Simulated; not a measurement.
**Relative energies of C4H10S isomers**

3 of its isomers, all singlets with charge 0: A = diethyl sulfide `CCSCC`; B = methyl propyl sulfide `CCCSC`; C = 1-butanethiol `CCCCS`.

Shapes, held fixed at every level: PBE0-D4/def2-TZVP. Flexible molecules stand in one conformer, not always the lowest. Programs: an electronic-structure code.

Enthalpies at 298 K in kJ/mol, with harmonic thermal terms from PBE0-D4/def2-TZVP. Measured gas-phase heats of formation: A CRC Handbook of Chemistry and Physics; B CRC Handbook of Chemistry and Physics; C CRC Handbook of Chemistry and Physics.

| level | kind | B − A | C − A |
| --- | --- | --- | --- |
| HF/def2-TZVPP | Hartree–Fock | +0.4 | -14.5 |
| PBE-D4/def2-TZVPP | GGA | +1.6 | -1.2 |
| B3LYP-D4/def2-TZVPP | global hybrid | +1.6 | -2.8 |
| PBE0-D4/def2-TZVPP | global hybrid | +1.1 | -4.2 |
| r2SCAN0-D4/def2-TZVPP | global hybrid | +1.2 | -5.6 |
| wB97X-V/def2-TZVPP | range-separated hybrid | +0.8 | -6.3 |
| CCSD(T)/CBS estimate | coupled cluster or CI | +1.7 | -6.2 |
| measured | experiment | +1.3 | -4.5 |

Experiment puts C lowest of these. All levels agree on that, though PBE-D4/def2-TZVPP by under 2 kJ/mol. A flexible isomer may stand in a higher conformer, which biases the errors below by several kJ/mol. Mean absolute errors: PBE0-D4/def2-TZVPP 0.2; r2SCAN0-D4/def2-TZVPP 0.6; B3LYP-D4/def2-TZVPP 1.0; CCSD(T)/CBS estimate 1.1; wB97X-V/def2-TZVPP 1.1; PBE-D4/def2-TZVPP 1.8; HF/def2-TZVPP 5.5 kJ/mol. The CBS estimate extrapolates MP2 from def2-TZVPP and def2-QZVPP and adds CCSD(T) − MP2 in the triple-zeta set, cores frozen. Gaps this small can turn on the conformers taken.

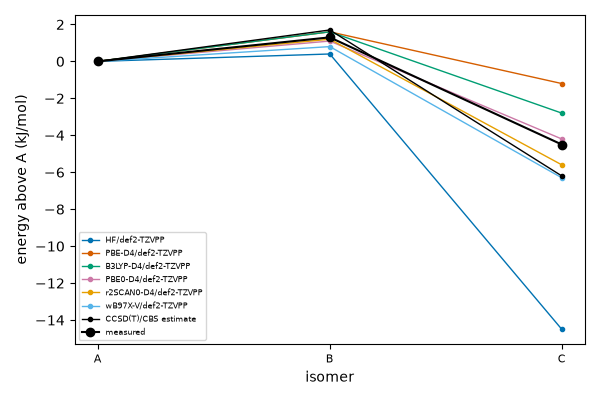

Relative energies of the isomers.

Cost: 24 timed runs behind this (inputs of 15 atoms) took 2.8 s to 18 min of wall time each (median 8.3 s), on 4 threads of various Arm Neoverse and Intel Xeon processors. Among them: PBE-D4/def2-TZVPP single point (3 runs), 2.8 to 3.9 s each; r2SCAN0-D4/def2-TZVPP single point (3 runs), 4.9 to 7.5 s each; MP2/def2-QZVPP single point (3 runs), 32 to 47 s each; CCSD(T)/def2-TZVPP single point (3 runs), 4.8 to 18 min each. The times give a sense of scale, and aren't a controlled comparison. The hosts were shared, and the program was a development build.
